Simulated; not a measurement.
Wannier-function calculation of SnTe

SnTe (Fm-3m, 2 atoms in the cell), computed with maximally localised Wannier functions of PBE bands, plane waves, PAW, no spin polarisation.

The structure was built on a prototype by a generator. The geometry comes from this level: r2SCAN. It belongs to a series of runs on one base structure; here: all s p, disentangled.

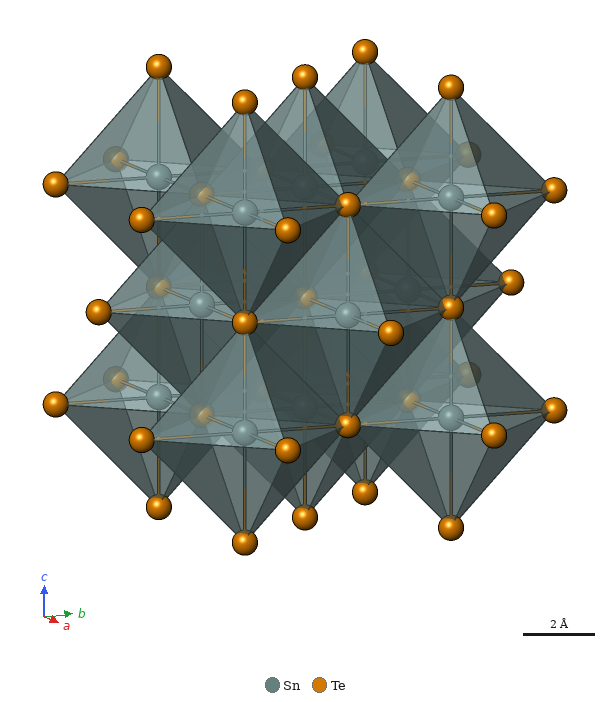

*The structure as given in the input (polyhedral view of the cell 4 times as large as that of the calculation, set on its symmetry axes, seen slightly off an axis; polyhedra are completed across the faces of the cell). An atom can appear more than once, as a periodic image.*

## The input
```yaml
crystal:
  lattice:
    - [0.0, 3.1893301411, 3.1893301411]
    - [3.1893301411, 0.0, 3.1893301411]
    - [3.1893301411, 3.1893301411, 0.0]
  atoms:
    - { symbol: Sn, position: [0.0, 0.0, 0.0] }
    - { symbol: Te, position: [0.5, 0.5, 0.5] }
kpoints:
  mp_grid: { grid: [6, 6, 6] }
  band_path:
    path:
      - [[0.0, 0.0, 0.0], [0.5, 7.988153949967e-36, 0.5], [0.625, 0.25, 0.625]]
      - [[0.375, 0.375, 0.75], [0.0, 0.0, 0.0], [0.5, 0.5, 0.5], [0.5, 0.25, 0.75], [0.5, 7.988153949967e-36, 0.5]]
    npoints: 10
hamiltonian:
  xc: pbe
scf:
  occupations: { method: fermi_dirac, width: 0.02 }
  n_extra_bands: 8
output:
  forces: false
  stress: false
  eigenvalues: true
  wannier:
    kmesh: [4, 4, 4]
    projections:
      - { species: Te, l: s, shell: 5 }
      - { species: Te, l: p, shell: 5 }
      - { species: Sn, l: s, shell: 5 }
      - { species: Sn, l: p, shell: 5 }
    minimise: true
    write_hr: true
    conv_tol: 1.0e-08
    max_iter: 3000
    disentanglement: { window: [-16.83, 25.18], frozen_window: [1.17, 10.68] }
```

## File wannier.win
```
! dft wannier90 interface
! projections by site (counted from 0) and shell: 1 5S, 1 5P, 0 5S, 0 5P
! states of the run's bands (counted from 1): 1-5, 11-31
num_bands = 26
num_wann  = 8
num_iter  = 2000
conv_tol = 1e-8
conv_window = 5
dis_win_min = -16.83
dis_win_max = 25.18
dis_froz_min = 1.17
dis_froz_max = 10.68
dis_num_iter = 10000
guiding_centres = true
write_hr = true

begin unit_cell_cart
Ang
                      0.0             3.1893301411             3.1893301411
             3.1893301411                      0.0             3.1893301411
             3.1893301411             3.1893301411                      0.0
end unit_cell_cart

begin atoms_frac
Sn                       0.0                      0.0                      0.0
Te                       0.5                      0.5                      0.5
end atoms_frac

mp_grid = 4 4 4
```

Launched with:
```bash
dft run input.yaml --threads 4 --pin off --max-ram 3686MiB --backend cpu --events-out ev --progress --plain --runs-dir out
```

## The program's output
```
scf.n_extra_bands = 8 over 15 filled bands (N_el = 30.0): the run solves 23 bands
Engine: dft, aarch64-unknown-linux-gnu
Pseudopotentials: kind: paw
Pseudopotential: Sn, paw, valence charge 14, recommended cutoff 420 eV (normal), Sn.paw
Pseudopotential: Te, paw, valence charge 16, recommended cutoff 420 eV (normal), Te.paw
Functional definition: PBE
  parameter kappa = 0.804
  parameter beta = 0.06672455060314922
  exchange = pbe_x(kappa = kappa, mu = beta*pi^2/3)
  correlation = pbe_c(beta = beta)
Crystal: 2 atoms, lattice volume = 64.883 Å³
Basis set: ecut = 420 eV, 1243 PW (Γ)
Bands: 23, of which v1, the nominal top of the filled ones, is band 15 counted from 1 (14 counted from 0)
Symmetry: 48 space group operations
Space group: Fm-3m (ITA 225), of the structure as read, at distance tolerance 4.0e-5 Å
k-points: 16 of 216
Non-local potential: Sn, projectors of the file, l = 0: 2, l = 1: 2, l = 2: 2, l = 3: 2
Non-local potential: Te, projectors of the file, l = 0: 2, l = 1: 2, l = 2: 2, l = 3: 2
PAW form: soft (Blöchl's): semilocal exchange-correlation on the pseudo side does not see the compensation charge
PAW one-centre angular grid: Sn, 590 points (default); XC on 64 Gauss nodes
PAW one-centre angular grid: Te, 590 points (default); XC on 64 Gauss nodes
Initial density: superposition of atomic densities (neutral atoms: chi_scale 0, normalization atom), corrected by the library's trained network
Initial wavefunctions: pseudopotential atomic-orbital guess
Functional: x = pbe(κ = 0.804, μ = 0.2195149727645171), c = pbe(β = 0.06672455060314922)
SCF iter   1: F=—  HF=-13004.745610 eV  |F-HF|=—  |Δ(HF+E_count)|=         —  Δρ=5.72e-4  dr2=2.02e-4  ethr=1.77e-3  ⟨swp⟩=6.9  Hψ=1997  notcnv=0
preconditioner: auto → Kerker (q_TF=auto, 2.399 Å⁻¹)  [metal: Δε(μ)=0.012 eV  Ē_g=11.358 eV  σ=0.020 eV  W_gap=0.14  n_scr=14 (ndim 8)  ℏωp=14.6 eV  f_vac=0.012  D(μ)=0.91/eV (n_scr^D=0)]
SCF iter   2: F=—  HF=-13004.744164 eV  |F-HF|=—  |Δ(HF+E_count)|=   1.45e-3  Δρ=4.11e-4  dr2=1.14e-4  ethr=6.72e-7  ⟨swp⟩=3.2  Hψ=846  notcnv=0  defer=32
SCF iter   3: F=—  HF=-13004.744193 eV  |F-HF|=—  |Δ(HF+E_count)|=   2.82e-5  Δρ=2.38e-4  dr2=4.67e-5  ethr=3.78e-7  ⟨swp⟩=2.4  Hψ=483  notcnv=0  defer=32
SCF iter   4: F=—  HF=-13004.744225 eV  |F-HF|=—  |Δ(HF+E_count)|=   3.28e-5  Δρ=8.18e-5  dr2=3.86e-6  ethr=1.56e-7  ⟨swp⟩=2.1  Hψ=494  notcnv=0  defer=32
SCF iter   5: F=—  HF=-13004.744224 eV  |F-HF|=—  |Δ(HF+E_count)|=   1.05e-6  Δρ=2.81e-5  dr2=5.33e-7  ethr=1.29e-8  ⟨swp⟩=2.0  Hψ=550  notcnv=0  defer=32
SCF iter   6: F=-13004.744225 eV  HF=-13004.744225 eV  |F-HF|=1.72e-8  |Δ(HF+E_count)|=   2.40e-7  Δρ=1.17e-5  dr2=9.07e-8  ethr=3.33e-10  ⟨swp⟩=5.2  Hψ=1577  notcnv=0
SCF 1 converged in 6 iterations: F = -13004.744225 eV  dr2 = 9.07e-8
  greatest PAW one-centre occupation: 0.998 electrons in one spin orbital (limit 2), on the Te atom at site 1 (counted from 0), in its partial waves of l = 2
```

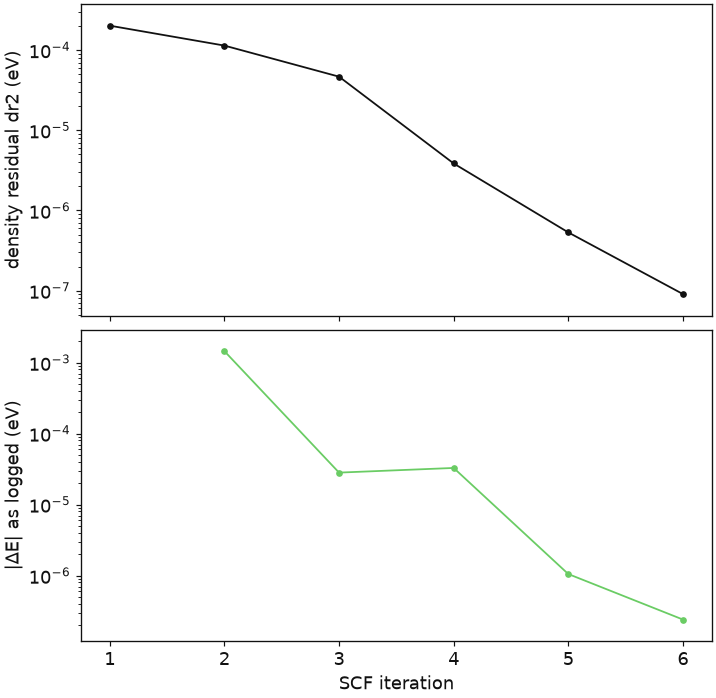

*Convergence of the self-consistent field: density residual dr2 and size of the energy change against the SCF iteration.*

The residual falls at every step.

```
NSCF: frozen V_eff on 62 k-points
NSCF: frozen V_eff on 11 k-points
the Wannier pass solved 11 of the 64 points of its mesh, and has the states at the others by symmetry: states obtained by the crystal's operations at points that were solved too leave a residual of 3.21e-13 eV (read by the count's bands and the next), within 6.67e-6 eV
NSCF: frozen V_eff on 11 k-points
the Wannier pass solved 11 of the 64 points of its mesh, and has the states at the others by symmetry: states obtained by the crystal's operations at points that were solved too leave a residual of 3.60e-13 eV (read by the count's bands and the next), within 6.67e-6 eV
NSCF: frozen V_eff on 11 k-points
the Wannier pass solved 11 of the 64 points of its mesh, and has the states at the others by symmetry: states obtained by the crystal's operations at points that were solved too leave a residual of 3.35e-13 eV (read by the count's bands and the next), within 6.67e-6 eV
SCF converged after 6 iterations
Free energy (F): -13004.744225 eV
Harris-Foulkes:  -13004.744225 eV  (|F-HF|=1.72e-8)
Internal energy: -13004.743209 eV  (E = F + TS)
E sigma→0 (E₀):  -13004.743717 eV
Entropy (-TS):   -0.001015 eV (-0.508 meV/atom)
Fermi energy:    9.171724 eV
--- Per-component energies (eV) ---
  E_band       = -367.449857
  E_kinetic    = 365.247177
  E_local      = -2208.631285  (includes V_loc(G=0)·N_el)
  E_nonlocal   = -343.109312
  E_hartree    = 1374.763293
  E_xc         = -507.359566
  E_vxc        = -200.437408  (∫ρ·V_xc dr)
  E_paw        = -8795.459632  (= ΣΔE_a)
  E_vpaw       = -730.063498  (= ΣTr[D̂ρ^β])
  E_aug_tail   = -0.000203  (compensation charges beyond the density's cutoff)
  E_ewald      = -2890.193681
  E_smearing   = -0.001015  (= −TS)
  E_closure    = 0.000000  (closes the sum)
  Σ components = -13004.744225   (vs F -13004.744225, Δ=0.00e0)
--- Band table (eV; the first three rows and the last of 16) ---
  k-point 0: bands = ["-27.8223", "-27.8223", "-27.8190", "-27.8190", "-27.8190", "-12.7595", "-12.7595", "-12.7565", "-12.7565", "-12.7565", "-3.3994", "4.3200", "7.0959", "7.0959", "7.0959", "12.4138", "12.4138", "12.4138", "13.9799", "13.9799", "13.9799", "16.0321", "16.0321"]
  k-point 1: bands = ["-27.8223", "-27.8223", "-27.8189", "-27.8188", "-27.8188", "-12.7607", "-12.7607", "-12.7561", "-12.7551", "-12.7551", "-3.1812", "3.3302", "7.1387", "7.1387", "7.7452", "11.4236", "11.4236", "11.4446", "13.9659", "14.5246", "14.5246", "17.5381", "17.5381"]
  k-point 2: bands = ["-27.8222", "-27.8222", "-27.8188", "-27.8185", "-27.8185", "-12.7633", "-12.7633", "-12.7555", "-12.7521", "-12.7521", "-2.6188", "1.7831", "7.2897", "7.2897", "8.5060", "10.1218", "10.1279", "10.1279", "15.0188", "16.0193", "16.0193", "19.6307", "20.3712"]
  k-point 15: bands = ["-27.8225", "-27.8219", "-27.8189", "-27.8183", "-27.8179", "-12.7712", "-12.7586", "-12.7567", "-12.7506", "-12.7474", "-1.8816", "2.0504", "4.1556", "4.9954", "7.3117", "11.1964", "12.6767", "14.3563", "14.5708", "16.3756", "19.1778", "20.2959", "20.3793"]
Wannier search: line search 1 of at most 3000: gauge-dependent spread (as the search counts it) 5.7162249 Å², largest recent change 1.0e0 Å² and fall left 4.0e-3 Å² against conv_tol 1.0e-8 Å², 0 stops escaped
WARN: [file] by an estimate from the overlaps, the levels of the selected subspace lie 0.049 eV from the frozen bands on average, midway between mesh points. Up to 0.02 eV counts as a good interpolation. More projections, another frozen window or a finer output.wannier.kmesh can bring them closer
```

## File wannier.spreads.toml
```
omega_i_ang2 = 11.728093549478956
omega_d_ang2 = 0.00168462575286565
omega_od_ang2 = 3.0092032590590616
omega_total_ang2 = 14.738981434290883
least_projectability = 0.9481978992120335
b_vectors_match_mmn = true
n_iter = 34
converged = true
rejected_fitted_steps = 0
dis_converged = true
dis_n_iter = 55
dis_n_moved = 0
dis_level_miss = 0.04876822041806369

[[wannier]]
r = [2.848429160698992, 3.5302309427700878, 2.848427865827751]
spread = 1.6169964003958661

[[wannier]]
r = [3.530231848351938, 3.530231467322724, 3.5302310447553804]
spread = 1.6169967938411318

[[wannier]]
r = [2.8484289712652635, 2.848429015738024, 3.53023138427615]
spread = 1.6169970510339517

[[wannier]]
r = [3.5302306181862853, 2.848429061025996, 2.8484302174721012]
spread = 1.616999699242566

[[wannier]]
r = [0.38304999694590414, -0.3830508762622219, -0.3830476520031515]
spread = 2.067745972779203

[[wannier]]
r = [-0.38305123728080703, -0.38304722969702454, 0.3830490049990499]
spread = 2.06774745838452

[[wannier]]
r = [-0.38304693313835764, 0.3830491175936264, -0.38305047566048606]
spread = 2.067748883206818

[[wannier]]
r = [0.38304813308584673, 0.3830490770564051, 0.3830491556311833]
spread = 2.06774917540678

[[curvature_check]]
after_line_search = 10
omega_tilde_before_ang2 = 5.706220088213191
krylov_steps = 44
lowest_ritz_value_ang2 = -3.199958683026468
residual_ang2 = 1.6903197050858597e-11
settled = true
first_negative_step = 3
curvature_along_ang2 = -0.7538732424260564
angle_rad = 1.5707963267948966
omega_tilde_after_ang2 = 4.2591669429733
outcome = "escaped"

[[curvature_check]]
after_line_search = 34
omega_tilde_before_ang2 = 3.010887884811927
krylov_steps = 54
lowest_ritz_value_ang2 = 0.0298307761377801
residual_ang2 = 7.661863417037554e-11
settled = true
outcome = "no-negative-curvature"
```

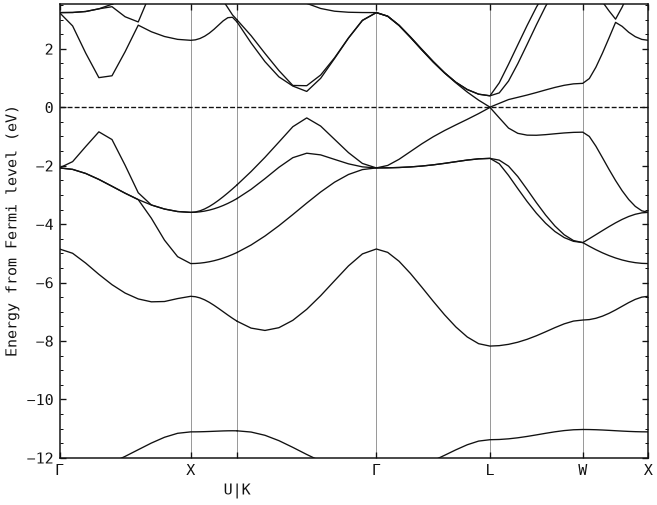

*Band structure along Γ–X–U|K–Γ–L–W–X, with energies from the Fermi level.*

## Results in brief

| quantity | value |
| --- | --- |
| outcome | converged |
| space group (tolerance 0.01 Å) | Fm-3m (225) |
| electrons treated | 30 |
| free energy | −13004.7442 eV |
| total spread of the Wannier functions | 14.739 Å² |
| Fermi energy | 9.172 eV |
| band gap | 0.01 eV |
| hardware | 4 threads of Arm Neoverse V2, 24 GiB of memory available, shared host |
| wall time | 2.9 s (CPU time 9.7 s) |
| peak memory | 0.35 GiB |
